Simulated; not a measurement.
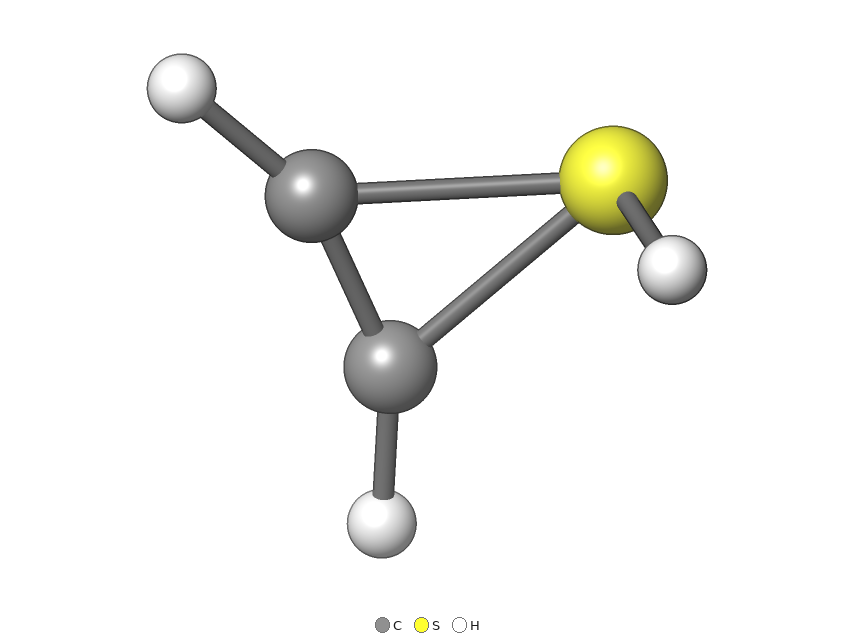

Source: calculation with the program.

Ball-and-stick drawing of a structure. Every bond is drawn as one stick, whatever its order.

The species has charge +1 and is a spin singlet.

What is the molecular formula?

C2H3S(+), 6 atoms: 2 carbon, 3 hydrogen and 1 sulfur.

How many bonds of each kind are drawn?

2 C–S, 2 C–H, 1 C–C, 1 S–H. Sticks follow a distance rule.

The PBE0-D4/def2-TZVP run behind this (6 atoms in its input) took 16 s (wall time) on 2 threads of Intel Xeon Platinum 8375C. The host was shared, and the program was a development build.
